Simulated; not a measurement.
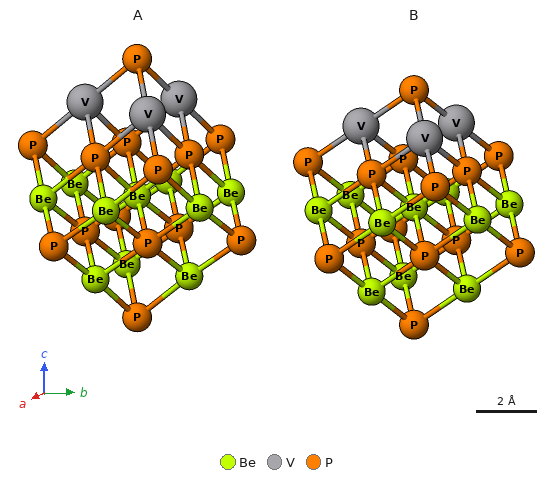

Two geometries of crystalline Be2VP3 (a generated structure, set up in P-3m1) (coarse preliminary run), drawn at one scale. One is the start of a relaxation, the other its converged end. Style: ball-and-stick. Shown: the atoms within 4.2 Å of the atom that moves most (axes of the cell of the calculation), slightly off an axis.

Method: DFT PBE, scalar-relativistic, plane waves, PAW. Set-up: plane-wave cutoff 420 eV; k-point mesh 6 × 6 × 2; occupations gaussian; smearing width 0.1 eV; collinear spin; cell and atoms relaxed; force threshold 0.04 eV/Å; at most 70 steps.

**Which one is relaxed?**

Structure A is the relaxed one. The energy falls by 109 meV per atom in 6 accepted moves (7 points after the start). The largest force component goes from 2 to 0.0054 eV/Å. Pressure: 13.58 GPa at the start and 0.11 GPa at the end. At 1 point the geometry stayed and the basis and grid were re-selected for the new cell (energy shift of 1.0 meV per atom at most each time). The largest moves relative to the cell, 0.15 Å, are those of Be atoms. Largest moves by element: Be 0.15 Å, P 0.11 Å. V stays in place. The volume changes by +6.6 %, with a = b 3.244 → 3.191 Å (−1.6 %), c 7.947 → 8.758 Å (+10.2 %). Near-neighbour distances that change, for instance: P–V 2.294 → 2.420 Å, Be–P 2.294 → 2.373 Å, Be–P 2.294 → 2.263 Å. Bond angles that change, for instance: P–V–P 90.0° → 97.5°, V–P–V 90.0° → 82.5°, P–V–P 90.0° → 82.5°. The space group stays P-3m1 (No. 164). The program noted that the starting moments weren't kept. The run may lie on a higher electronic state than the lowest, so the end point isn't shown to be the ground-state structure. Cost: 42 s on 1 thread of Intel(R) Xeon(R) Platinum 8259CL CPU @ 2.50GHz (Skylake/Cascade Lake) (shared host), peak memory 0.43 GiB.

Limits of the set-up: the k-point mesh is coarse for a cell with partly filled bands.
